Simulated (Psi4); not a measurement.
# CH₄AlClO: single-point calculation (part 1 of 2)

CH₄AlClO, computed with MP2/def2-TZVP, UHF (Psi4 1.11).

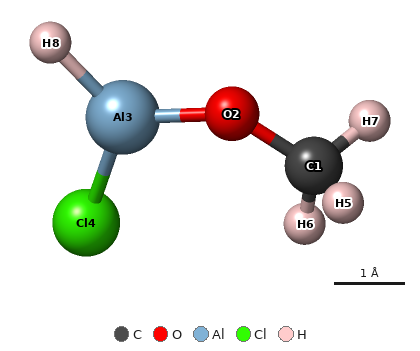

Figure 1. The input geometry (ball-and-stick view, seen at a tilt; atoms are numbered from 1 in the order of the input). Sticks mark near contacts. Bond lengths as drawn: Al–Cl 2.10 Å, Al–H 1.56 Å, Al–O 1.67 Å, C–H 1.09 to 1.10 Å and C–O 1.40 Å.

Key numbers

- outcome: converged
- total energy: −817.286285 hartree
- SCF energy: −816.622673 hartree
- MP2 energy: −817.286285 hartree
- correlation energy: −0.663612 hartree
- basis functions: 160
- HOMO of the SCF reference: −11.60 eV
- LUMO of the SCF reference: 1.83 eV
- hardware: 1 thread of Intel Xeon @ 2.50GHz (Skylake/Cascade Lake), 96 GiB of memory available, shared host
- wall time: 11 s
- peak memory: 0.36 GiB

Input (calc.inp)
```
memory 1600 MB

molecule system {
  C      0.136340     1.022073     0.498637
  O      0.649440    -0.176527    -0.010363
  Al     0.107540    -1.748227    -0.190963
  Cl    -1.824860    -2.236327     0.460037
  H      0.118400     2.012400    -0.522500
  H     -0.882360     0.907673     0.885637
  H      0.774340     1.384073     1.310637
  H      1.042140    -2.821827    -0.837263
  units angstrom
  symmetry c1
}

set globals {
  basis def2-TZVP
  reference uhf
  guess_mix true
  num_frozen_docc 12
}

set reference uhf
set stability_analysis follow
set max_attempts 5
energy("scf")
set stability_analysis none
set guess read
set guess_mix false

energy("mp2")
print_variables()
```

Command:
```bash
psi4 -i calc.inp -o calc.out -n 1
```

What the program printed
```
Psi4 1.11 release

   => Loading Basis Set <=

    Name: DEF2-TZVP
    Role: ORBITAL
    Keyword: BASIS

         ---------------------------------------------------------
                                   SCF
                              UHF Reference
                        1 Threads,   1525 MiB Core
         ---------------------------------------------------------

  ==> Geometry <==

    Molecular point group: c1
    Full point group: C1

    Geometry (in Angstrom), charge = 0, multiplicity = 1:

       Center              X                  Y                   Z               Mass
    ------------   -----------------  -----------------  -----------------  -----------------
         C            0.645265514063     2.239784392117     0.311404914052    12.000000000000
         O            1.158365514063     1.041184392117    -0.197595085948    15.994914619570
         AL           0.616465514063    -0.530515607883    -0.378195085948    26.981538530000
         CL          -1.315934485937    -1.018615607883     0.272804914052    34.968852682000
         H            0.627325514063     3.230111392117    -0.709732085948     1.007825032230
         H           -0.373434485937     2.125384392117     0.698404914052     1.007825032230
         H            1.283265514063     2.601784392117     1.123404914052     1.007825032230
         H            1.551065514063    -1.604115607883    -1.024495085948     1.007825032230

  Running in c1 symmetry.

  Rotational constants: A =      0.30552  B =      0.08171  C =      0.06553 [cm^-1]
  Rotational constants: A =   9159.36335  B =   2449.56792  C =   1964.58883 [MHz]
  Nuclear repulsion =  194.826168196067073

  Charge       = 0
  Multiplicity = 1
  Electrons    = 48
  Nalpha       = 24
  Nbeta        = 24

  ==> Algorithm <==

  SCF Algorithm Type is DF.
  DIIS enabled.
  MOM disabled.
  Fractional occupation disabled.
  Guess Type is SAD.
  Energy threshold   = 1.00e-06
  Density threshold  = 1.00e-06
  Integral threshold = 1.00e-12

  ==> Primary Basis <==

  Basis Set: DEF2-TZVP
    Blend: DEF2-TZVP
    Number of shells: 64
    Number of basis functions: 160
    Number of Cartesian functions: 180
    Spherical Harmonics?: true
    Max angular momentum: 3

   => Loading Basis Set <=

    Name: (DEF2-TZVP AUX)
    Role: JKFIT
    Keyword: DF_BASIS_SCF

  ==> Integral Setup <==

  DFHelper Memory: AOs need 0.094 GiB; user supplied 1.118 GiB.
  SCF_SUBTYPE=INCORE selected. In-core MEM_DF algorithm will be used.
  Using in-core AOs.

  ==> MemDFJK: Density-Fitted J/K Matrices <==

    J tasked:                   Yes
    K tasked:                   Yes
    wK tasked:                   No
    Memory [MiB]:              1144
    Algorithm:                 Core
    Schwarz Cutoff:           1E-12
    Mask sparsity (%):       4.9922
    Fitting Condition:        1E-10

   => Auxiliary Basis Set <=

  Basis Set: (DEF2-TZVP AUX)
    Blend: DEF2-UNIVERSAL-JKFIT
    Number of shells: 150
    Number of basis functions: 480
    Number of Cartesian functions: 572
    Spherical Harmonics?: true
    Max angular momentum: 4

  Minimum eigenvalue in the overlap matrix is 1.7006064595E-03.
  Reciprocal condition number of the overlap matrix is 2.4734606596E-04.
    Using symmetric orthogonalization.

  ==> Pre-Iterations <==

  SCF Guess: Superposition of Atomic Densities via on-the-fly atomic UHF (no occupation information).

   -------------------------
    Irrep   Nso     Nmo
   -------------------------
     A        160     160
   -------------------------
    Total     160     160
   -------------------------

  ==> Iterations <==

                           Total Energy        Delta E     RMS |[F,P]|

   @DF-UHF iter SAD:  -815.51321465522938   -8.15513e+02   0.00000e+00
  Mixing beta HOMO/LUMO orbitals (24,25)
   @DF-UHF iter   1:  -816.51042474763506   -9.97210e-01   3.20227e-03 DIIS/ADIIS
   @DF-UHF iter   2:  -816.10086456800707    4.09560e-01   4.82910e-03 DIIS/ADIIS
   @DF-UHF iter   3:  -816.39986592511957   -2.99001e-01   4.78907e-03 DIIS/ADIIS
   @DF-UHF iter   4:  -816.60201214227186   -2.02146e-01   7.42301e-04 DIIS/ADIIS
   @DF-UHF iter   5:  -816.61836169917888   -1.63496e-02   2.39344e-04 DIIS/ADIIS
   @DF-UHF iter   6:  -816.62127783239998   -2.91613e-03   1.37671e-04 DIIS/ADIIS
   @DF-UHF iter   7:  -816.62212739332062   -8.49561e-04   8.49204e-05 DIIS
   @DF-UHF iter   8:  -816.62259742445804   -4.70031e-04   3.42432e-05 DIIS
   @DF-UHF iter   9:  -816.62265684885983   -5.94244e-05   1.32257e-05 DIIS
   @DF-UHF iter  10:  -816.62266583712142   -8.98826e-06   7.21361e-06 DIIS
   @DF-UHF iter  11:  -816.62266954455913   -3.70744e-06   4.09908e-06 DIIS
   @DF-UHF iter  12:  -816.62267123622109   -1.69166e-06   2.75393e-06 DIIS
   @DF-UHF iter  13:  -816.62267215437453   -9.18153e-07   1.69936e-06 DIIS
   @DF-UHF iter  14:  -816.62267262232047   -4.67946e-07   7.41624e-07 DIIS
  Energy and wave function converged.

    Wavefunction stable under totally symmetric rotations.
    Lowest totally symmetric eigenvalue: 0.101997
    Lowest UHF->UHF stability eigenvalues:
       A 0.101997

    Stability analysis over.

  ==> Post-Iterations <==

   @Spin Contamination Metric:   9.170210546E-08
   @S^2 Expected:                0.000000000E+00
   @S^2 Observed:                9.170210546E-08
   @S   Expected:                0.000000000E+00
   @S   Observed:                0.000000000E+00

    Orbital Energies [Eh]
    ---------------------

    Alpha Occupied:

       1A   -104.819772     2A    -58.505616     3A    -20.552152
       4A    -11.314023     5A    -10.549595     6A     -8.016127
       7A     -8.015466     8A     -8.015393     9A     -4.919421
      10A     -3.235736    11A     -3.234397    12A     -3.232886
      13A     -1.341452    14A     -1.080082    15A     -0.903882
      16A     -0.670105    17A     -0.629315    18A     -0.582951
      19A     -0.554746    20A     -0.488629    21A     -0.474090
      22A     -0.465448    23A     -0.458232    24A     -0.426366

    Alpha Virtual:

      25A      0.067216    26A      0.101599    27A      0.134745
      28A      0.146949    29A      0.187893    30A      0.206872
      31A      0.231544    32A      0.244288    33A      0.256738
      34A      0.272555    35A      0.293952    36A      0.314869
      37A      0.316859    38A      0.344188    39A      0.354347
      40A      0.355363    41A      0.383326    42A      0.412659
      43A      0.490209    44A      0.499319    45A      0.518010
      46A      0.533214    47A      0.575604    48A      0.582667
      49A      0.599781    50A      0.634865    51A      0.639466
      52A      0.650110    53A      0.701791    54A      0.711700
      55A      0.716492    56A      0.737081    57A      0.746895
      58A      0.785117    59A      0.853284    60A      0.885103
      61A      0.889597    62A      0.901377    63A      0.921924
      64A      0.946144    65A      0.970218    66A      0.985256
      67A      1.010945    68A      1.055299    69A      1.103293
      70A      1.129422    71A      1.132592    72A      1.145130
      73A      1.199808    74A      1.228388    75A      1.277797
      76A      1.299211    77A      1.336382    78A      1.378505
      79A      1.444113    80A      1.695956    81A      1.715408
      82A      1.767604    83A      1.799981    84A      1.855294
      85A      1.908188    86A      2.009808    87A      2.030761
      88A      2.066159    89A      2.117699    90A      2.134204
      91A      2.148063    92A      2.172405    93A      2.188952
      94A      2.232268    95A      2.235375    96A      2.260843
      97A      2.269316    98A      2.286205    99A      2.322794
     100A      2.343807   101A      2.389394   102A      2.418166
     103A      2.421816   104A      2.466131   105A      2.485550
     106A      2.509602   107A      2.564999   108A      2.571542
     109A      2.573275   110A      2.586945   111A      2.592382
     112A      2.634774   113A      2.683381   114A      2.708014
     115A      2.721626   116A      2.761453   117A      2.899761
     118A      2.915651   119A      2.986861   120A      3.020164
     121A      3.095167   122A      3.209336   123A      3.224768
     124A      3.369371   125A      3.417845   126A      3.457386
     127A      3.507606   128A      3.531040   129A      3.659313
     130A      3.763099   131A      3.812739   132A      3.864229
     133A      3.907739   134A      3.929704   135A      4.093082
     136A      4.515611   137A      4.652910   138A      4.874420
     139A      5.601405   140A      5.613392   141A      5.780080
     142A      5.808948   143A      6.224363   144A      6.309153
     145A      6.529906   146A      6.984278   147A      7.074453
     148A      7.306801   149A      7.439628   150A      7.633571
     151A      8.254552   152A      9.876682   153A     10.065159
     154A     10.356041   155A     11.505497   156A     11.551396
     157A     11.779337   158A     23.280759   159A     25.619055
     160A     45.355782

    Beta Occupied:

       1A   -104.819772     2A    -58.505616     3A    -20.552158
       4A    -11.314028     5A    -10.549595     6A     -8.016126
       7A     -8.015467     8A     -8.015393     9A     -4.919421
      10A     -3.235737    11A     -3.234398    12A     -3.232886
      13A     -1.341468    14A     -1.080081    15A     -0.903894
      16A     -0.670113    17A     -0.629323    18A     -0.582965
      19A     -0.554745    20A     -0.488631    21A     -0.474092
      22A     -0.465455    23A     -0.458235    24A     -0.426352

    Beta Virtual:

      25A      0.067216    26A      0.101597    27A      0.134744
      28A      0.146947    29A      0.187892    30A      0.206870
      31A      0.231542    32A      0.244286    33A      0.256737
      34A      0.272556    35A      0.293952    36A      0.314869
      37A      0.316859    38A      0.344190    39A      0.354345
      40A      0.355364    41A      0.383327    42A      0.412664
      43A      0.490206    44A      0.499319    45A      0.518013
      46A      0.533225    47A      0.575606    48A      0.582664
      49A      0.599777    50A      0.634864    51A      0.639461
      52A      0.650108    53A      0.701792    54A      0.711698
      55A      0.716490    56A      0.737079    57A      0.746895
      58A      0.785115    59A      0.853283    60A      0.885104
      61A      0.889595    62A      0.901376    63A      0.921925
      64A      0.946143    65A      0.970218    66A      0.985255
      67A      1.010945    68A      1.055300    69A      1.103289
      70A      1.129417    71A      1.132589    72A      1.145130
      73A      1.199806    74A      1.228387    75A      1.277795
      76A      1.299209    77A      1.336380    78A      1.378503
      79A      1.444112    80A      1.695963    81A      1.715420
      82A      1.767602    83A      1.799988    84A      1.855285
      85A      1.908189    86A      2.009810    87A      2.030760
      88A      2.066158    89A      2.117700    90A      2.134204
      91A      2.148064    92A      2.172406    93A      2.188953
      94A      2.232268    95A      2.235376    96A      2.260846
      97A      2.269317    98A      2.286206    99A      2.322793
     100A      2.343808   101A      2.389394   102A      2.418165
     103A      2.421816   104A      2.466131   105A      2.485550
     106A      2.509602   107A      2.564997   108A      2.571550
     109A      2.573278   110A      2.586946   111A      2.592392
     112A      2.634773   113A      2.683382   114A      2.708014
     115A      2.721626   116A      2.761452   117A      2.899759
     118A      2.915649   119A      2.986862   120A      3.020163
     121A      3.095168   122A      3.209337   123A      3.224767
     124A      3.369370   125A      3.417834   126A      3.457377
     127A      3.507595   128A      3.531034   129A      3.659312
     130A      3.763097   131A      3.812730   132A      3.864223
     133A      3.907734   134A      3.929700   135A      4.093080
     136A      4.515609   137A      4.652907   138A      4.874416
     139A      5.601404   140A      5.613391   141A      5.780076
     142A      5.808944   143A      6.224356   144A      6.309146
     145A      6.529900   146A      6.984275   147A      7.074448
     148A      7.306798   149A      7.439619   150A      7.633564
     151A      8.254552   152A      9.876682   153A     10.065159
     154A     10.356041   155A     11.505496   156A     11.551396
     157A     11.779339   158A     23.280755   159A     25.619056
     160A     45.355780

    Final Occupation by Irrep:
              A
    DOCC [    24 ]
    SOCC [     0 ]
    NA   [    24 ]
    NB   [    24 ]

  @DF-UHF Final Energy:  -816.62267262232047

   => Energetics <=

    Nuclear Repulsion Energy =            194.8261681960670728
    One-Electron Energy =               -1517.9257703699327067
    Two-Electron Energy =                 506.4769295515450835
    Total Energy =                       -816.6226726223205787

  UHF NO Occupations:
  HONO-2 :   22  A 2.0000000
  HONO-1 :   23  A 2.0000000
  HONO-0 :   24  A 2.0000000
  LUNO+0 :   25  A 0.0000000
  LUNO+1 :   26  A 0.0000000
  LUNO+2 :   27  A 0.0000000
  LUNO+3 :   28  A 0.0000000

Computation Completed

Properties will be evaluated at   0.000000,   0.000000,   0.000000 [a0]

Properties computed using the SCF density matrix

 Multipole Moments:

 ------------------------------------------------------------------------------------
     Multipole            Electronic (a.u.)      Nuclear  (a.u.)        Total (a.u.)
 ------------------------------------------------------------------------------------

 L = 1.  Multiply by 2.5417464519 to convert [e a0] to [Debye]
 Dipole X            :         -3.3550031            3.5336077            0.1786046
 Dipole Y            :         -7.2096101            7.3853857            0.1757756
 Dipole Z            :         -0.0502823            0.1821675            0.1318852
 Magnitude           :                                                    0.2831790

 ------------------------------------------------------------------------------------

	total time  =          7 seconds =       0.12 minutes

    SCF Algorithm Type (re)set to DF.

   => Loading Basis Set <=

    Name: DEF2-TZVP
    Role: ORBITAL
    Keyword: BASIS

         ---------------------------------------------------------
                                   SCF
                              UHF Reference
                        1 Threads,   1525 MiB Core
         ---------------------------------------------------------

  ==> Geometry <==

    Molecular point group: c1
    Full point group: C1

    Geometry (in Angstrom), charge = 0, multiplicity = 1:
```
